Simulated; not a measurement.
**C₃H₇FGeO₂: density, localisation and related maps**

```yaml
atoms:
  - { symbol: C, position_ang: [2.2347, -1.7788, 0.6081] }
  - { symbol: C, position_ang: [1.2605, -0.7215, 1.1041] }
  - { symbol: C, position_ang: [-0.2353, -1.1378, 0.9661] }
  - { symbol: F, position_ang: [1.9492, -2.1176, -0.7054] }
  - { symbol: Ge, position_ang: [0.2620, 0.6044, -0.9475] }
  - { symbol: O, position_ang: [-0.7491, -0.7247, -0.2882] }
  - { symbol: O, position_ang: [1.4591, 0.4956, 0.3972] }
  - { symbol: H, position_ang: [3.2636, -1.3830, 0.6477] }
  - { symbol: H, position_ang: [2.1703, -2.6924, 1.2261] }
  - { symbol: H, position_ang: [1.4890, -0.5439, 2.1715] }
  - { symbol: H, position_ang: [-0.8166, -0.6717, 1.7848] }
  - { symbol: H, position_ang: [-0.3448, -2.2320, 1.0571] }
  - { symbol: H, position_ang: [-0.4280, 1.9811, -0.8977] }
  - { symbol: H, position_ang: [0.8202, 0.2423, -2.3329] }
```

Geometry: B3LYP/def2-SVP.

All numbers below come from an electronic-structure code, isolated molecule in a Gaussian basis; Kohn-Sham density functional theory, functional PBE0.

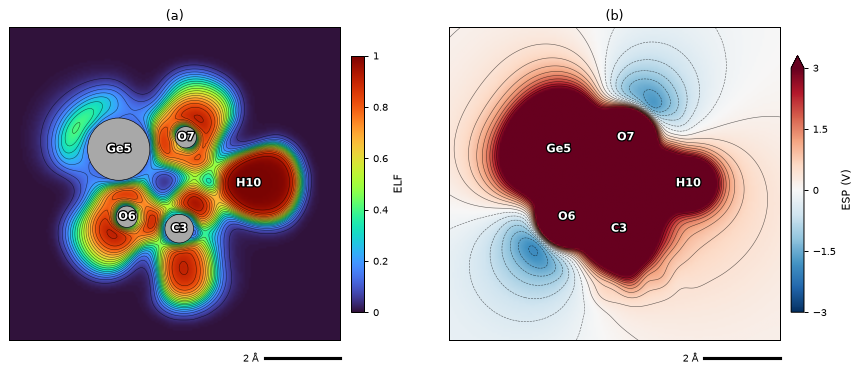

Figure 1. (a) electron localisation function; (b) electrostatic potential on the plane of atoms C3, O6 and Ge5. Grey discs cover the atomic cores in the ELF map.

Describe what can be read from this map.

Answer. The section cuts through C, Ge, O and H sites. C–O (1.42 Å): the ELF peaks at about 0.85 between the atoms; a shared but strongly polarised pair. Ge–O (1.80 Å): the ELF peaks at about 0.85 in the valence shell of O, 0.6 Å from its nucleus, and is about 0.35 at the midpoint. The ELF also peaks beside O6 and O7, away from the bonds: lone-pair regions. In this plane, outside the dense part of the molecule, the potential is most negative (−1.9 V) near O6.

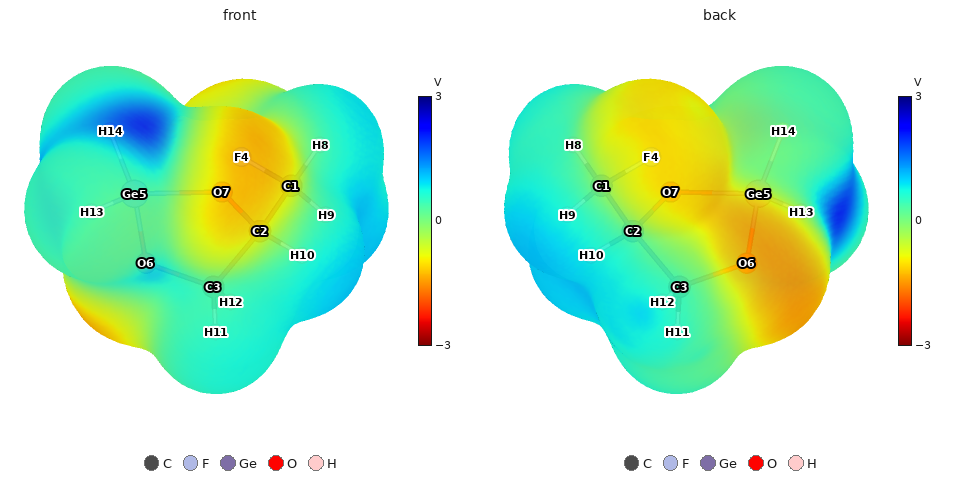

Figure 2. The molecular electrostatic potential painted on the density surface at 0.002 e/bohr³, seen from the front and from behind; the colour scale runs from red (negative) to blue (positive).

Describe the electrostatic potential map.

Answer. The most negative region (about −1.5 V) lies over O6, the most positive (about +2.0 V) over Ge5. O6 is a likely acceptor of a hydrogen bond.

What dipole moment does the calculation give?

Answer. Its dipole moment is 1.43 D.

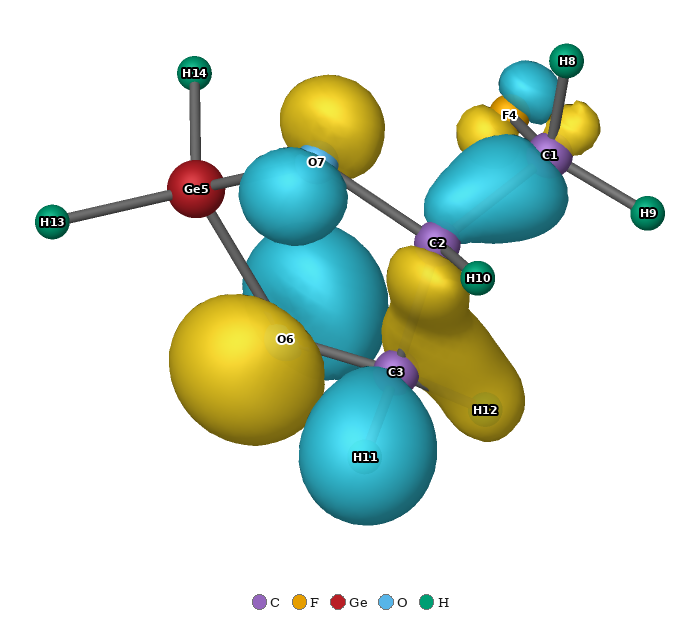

Figure 3. The HOMO at ±0.15 Å⁻³ᐟ² (yellow and cyan are the two phases), seen at a tilt.

Describe this orbital and give its energy.

Answer. It lies mainly on O6 (about 45 %), C3 (about 10 %), O7 (about 10 %) and H11 (about 10 %). Its energy is −7.78 eV.

The run behind this (14 atoms in its input) needed 7.5 s of wall time on 4 threads of Arm Neoverse V1. Launch command: `dft run input.yaml --threads 4 --pin off --max-ram 7830MiB --events-out events.jsonl --progress --plain --runs-dir runs`. The host was shared with other jobs. The program was a development build.
